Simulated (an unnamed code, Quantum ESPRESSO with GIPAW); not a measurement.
# The ¹⁷O spectrum of Al₂Si₆H₄O₁₇ glass and what it is made of

The model of hydrous aluminosilicate glass has 29 atoms (Al₂Si₆H₄O₁₇). It was melted and quenched by classical molecular dynamics and then relaxed with PBE-D3(BJ). Before the relaxation alkali ions were replaced by H on the nearest anion. GIPAW shieldings (PBE, Quantum ESPRESSO) of its 17 O atoms became shifts by a line fitted to 7 measured values of crystals (zero: liquid water), with a scatter of 5.0 ppm, and field gradients by the unnamed code gave the quadrupolar shapes. The spectrum is drawn for fast spinning at 14.1 T, each atom's line broadened by 8 ppm. The legend counts the atoms of each kind.

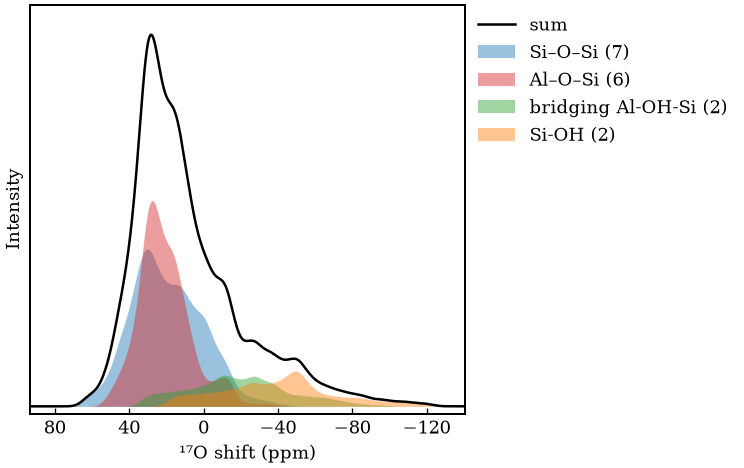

On average the isotropic shift is 52.6 ppm for Si–O–Si, 40.4 ppm for Al–O–Si, 35.9 ppm for bridging Al-OH-Si and 21.4 ppm for Si-OH. Each atom has its own shift. A real glass has so many that they merge into a smooth band; with 17 atoms single humps mean little. At 14.1 T the second-order quadrupolar effect moves the lines to the right of these isotropic shifts, by 34 ppm on average, and gives them a tail; both fall with the square of the field. Computed so, ¹⁷O couplings come out about 10 to 20 % above those measured in silica. The cell is small and was cooled many orders of magnitude faster than a real melt, so the shares of the kinds of atom aren't those of the real glass; how the kinds differ is what it shows.

Wall times in the study that this comes from, which may hold more runs than are used here (Al2Si6H4O17, 29 atoms, k-mesh 2×2×2), on shared hosts:

| program | run | level | cutoff | hardware | wall time |
| --- | --- | --- | --- | --- | --- |
| unnamed code | cell relaxation | PBE-D3(BJ) | 420 eV | 4 threads of Arm Neoverse V1 | 59 s |
| unnamed code | SCF and fields at the nuclei | PBE | 420 eV | 4 threads of Arm Neoverse V1 | 7.8 s |

Each time is that of one step. Some steps read the files of earlier runs, which need not all be listed here.

[This study's Quantum ESPRESSO runs used a patched development version (8.0dev).]
